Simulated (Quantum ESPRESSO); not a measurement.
# Band structure of MoTe₂

A single layer of MoTe₂ with a hexagonal cell, 3.6 Å from its lowest to its highest nuclei, a = 3.560 Å in the plane. The plot shows bands taken from a PBE calculation by Quantum ESPRESSO (a plane-wave cutoff of 1197 eV). Dots are the computed points. Zero is the top of the valence band.

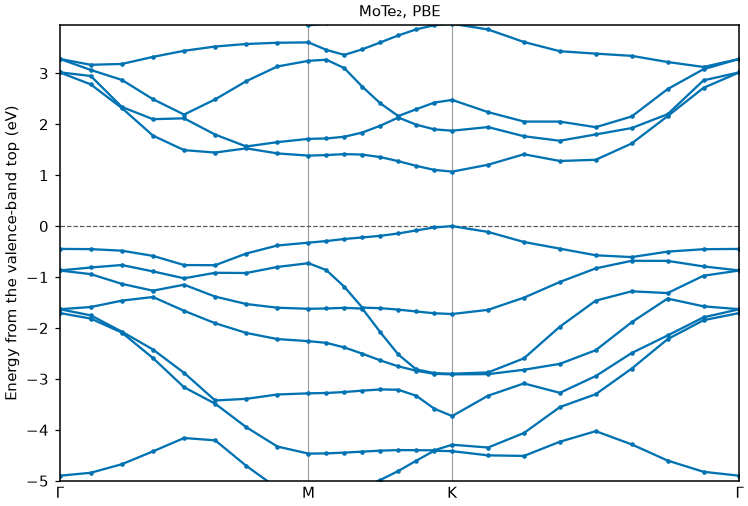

Both band edges lie at K on this path. The smallest gap on the path, 1.07 eV, is a vertical one to within 0.01 eV. Gaps from PBE tend to fall short of measured ones, often by a third or more. Spin–orbit coupling is left out.

| point | highest filled (eV) | lowest empty (eV) | difference (eV) |
| --- | --- | --- | --- |
| Γ | −0.45 | 3.02 | 3.47 |
| M | −0.33 | 1.38 | 1.71 |
| K | 0.00 | 1.07 | 1.07 |

Measured cost of this study's runs, whether or not they are used above (Quantum ESPRESSO's pw.x, PBE, Te2Mo, 3 atoms, cutoff 88 Ry), all on 16 MPI ranks of Arm Neoverse V2, shared host:

| run | k-mesh | wall time |
| --- | --- | --- |
| SCF | 12×12×1 | 27 s |
| bands at fixed density | – | 5.6 s |

Each time is that of one step. Some steps read the files of earlier runs, which need not all be listed here.

[This study's Quantum ESPRESSO runs used version 7.5.]
